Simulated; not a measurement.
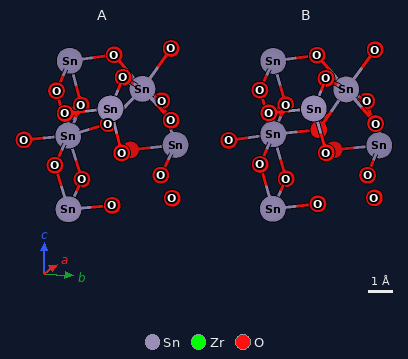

Two geometries of a defect cell of composition Sn22ZrO48, drawn at one scale. One is the start of a relaxation, the other its converged end. The picture is a ball-and-stick view of the atoms within 4.2 Å of the atom that moves most (axes of the cell of the calculation (origin shifted)), seen from a free direction.

These are results of an electronic-structure code, DFT, PBEsol, PAW, plane waves, not measurements. Set-up: plane-wave cutoff 420 eV; k-point mesh 1 × 1 × 1; mesh shifted by (0.25, 0.25, 0.25); collinear spin; atoms relaxed in a fixed cell; force threshold 0.03 eV/Å; at most 80 steps.

**Which one is relaxed?**

Structure A is the relaxed one. An O atom moves most: 0.41 Å along [1 −3 2]. By element the largest moves are O 0.41 Å, Zr 0.12 Å, Sn 0.10 Å. The lattice vectors keep their values. Near-neighbour distances that change, for instance: O–Sn 2.080 → 1.982 Å, O–Sn 2.081 → 2.024 Å, O–Sn 2.061 → 2.020 Å, O–Sn 2.106 → 2.067 Å. Among the angles between lasting bonds that change: O–Sn–O 91.9° → 77.4°, O–Sn–O 88.9° → 99.7°, Sn–O–Sn 127.8° → 138.0°. After 10 geometry steps the energy has fallen by 0.974 eV per cell of the calculation. Largest force component: 1.3 eV/Å at the start, 0.026 eV/Å at the end. The program noted that the starting moments weren't kept.

Run time: the PBEsol relaxation behind this (71 atoms in its input) took 35 s (wall time) on one NVIDIA GB300 GPU, with 8 threads of Arm Neoverse V2. Launch command: `dft run in.yaml --threads 8 --pin off --max-ram 118750MiB --runs-dir r --events-out ev --progress --plain --backend cuda --devices 0,`. The host was shared with other jobs. The program was a development build.
